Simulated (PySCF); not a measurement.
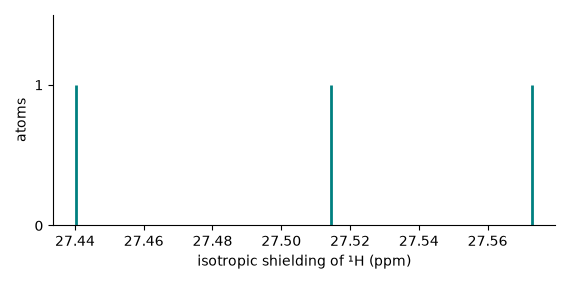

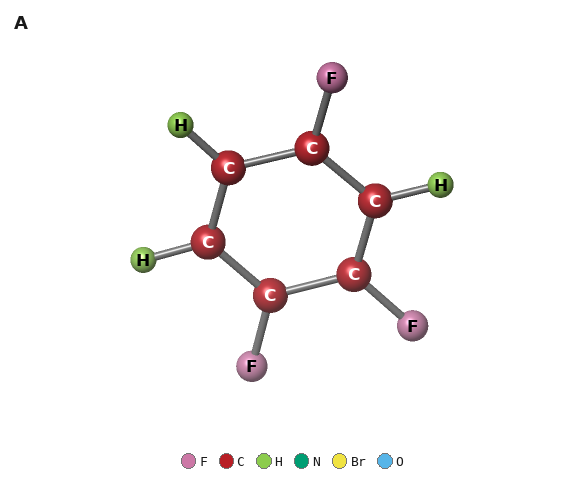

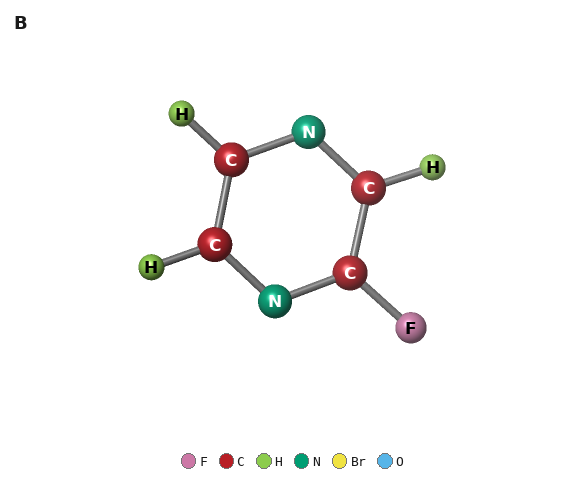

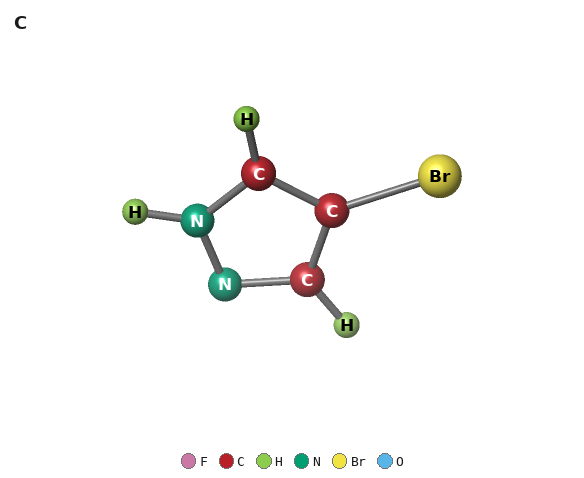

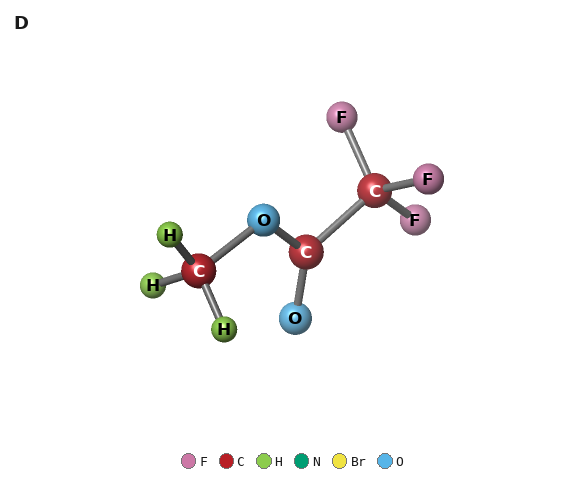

The sticks are computed shieldings of one of the molecules, for one fixed geometry (PBE0-D3(BJ)/def2-SVP) with near-equal lines merged to their mean. Low shielding means a high chemical shift. Method: GIAO PBE0/pcSseg-2 NMR shielding, non-relativistic, gas phase (PySCF 2.14.0).

### Which molecule gives this pattern?

D, `COC(=O)C(F)(F)F`. Its 3 H atoms give lines at 27.44, 27.51, 27.57 ppm.

Time and hardware: 4 timed runs behind this (PBE0/pcSseg-2 NMR shielding; inputs of 9 to 12 atoms) took 32 to 95 s of wall time each, on one thread (processor not recorded).
